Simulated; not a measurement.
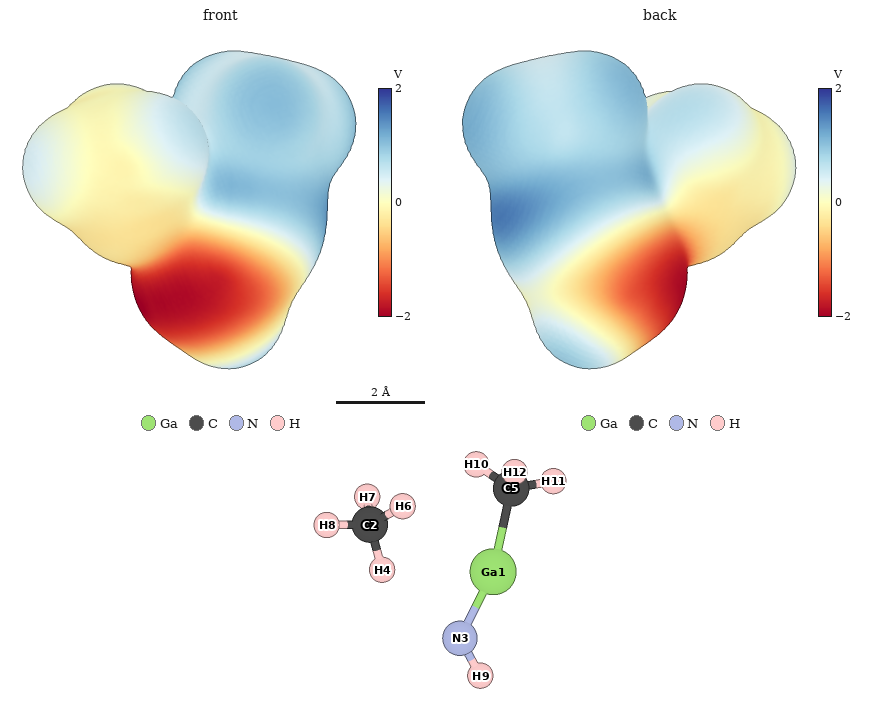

Figure. CH₄GaN···CH₄. The electrostatic potential painted on the density surface at 0.002 e/bohr³, seen from the front and from behind; red is negative and blue positive. The bare structure is drawn below in the same view.

All numbers below come from an electronic-structure code, RKS PBE-D4/def2-SVP.

```yaml
atoms:
  - { symbol: Ga, position_ang: [-0.6059, -1.1603, -0.8650] }
  - { symbol: C, position_ang: [0.6579, 0.7982, 1.6998] }
  - { symbol: N, position_ang: [-0.7475, -2.2897, 0.4202] }
  - { symbol: H, position_ang: [0.2856, -0.2442, 1.7485] }
  - { symbol: C, position_ang: [-0.2560, 0.4402, -1.9203] }
  - { symbol: H, position_ang: [1.5432, 0.8529, 1.0373] }
  - { symbol: H, position_ang: [-0.1362, 1.4667, 1.3146] }
  - { symbol: H, position_ang: [0.9464, 1.1323, 2.7140] }
  - { symbol: H, position_ang: [-1.1166, -3.2329, 0.2230] }
  - { symbol: H, position_ang: [-0.8463, 1.2873, -1.5206] }
  - { symbol: H, position_ang: [-0.5466, 0.2608, -2.9735] }
  - { symbol: H, position_ang: [0.8220, 0.6888, -1.8781] }
```

### Which sites attract a positive test charge, and which a negative one?

A positive charge is drawn to the negative regions and a negative charge to the positive ones. The most negative region (about −1.9 V) lies over N3, the most positive (about +1.5 V) over Ga1. N3 is a likely acceptor of a hydrogen bond.

Time and hardware: the PBE-D4/def2-SVP relaxation behind this (12 atoms in its input) needed 7.9 s on 2 threads of Intel Xeon 6975P-C (Granite Rapids), with a peak memory of 0.16 GiB. Launch command: `dft run input.yaml --threads 2 --pin off --max-ram 3072MiB --backend cpu --events-out ev --progress --plain --runs-dir out`. The host was shared with other jobs. The program was a development build.
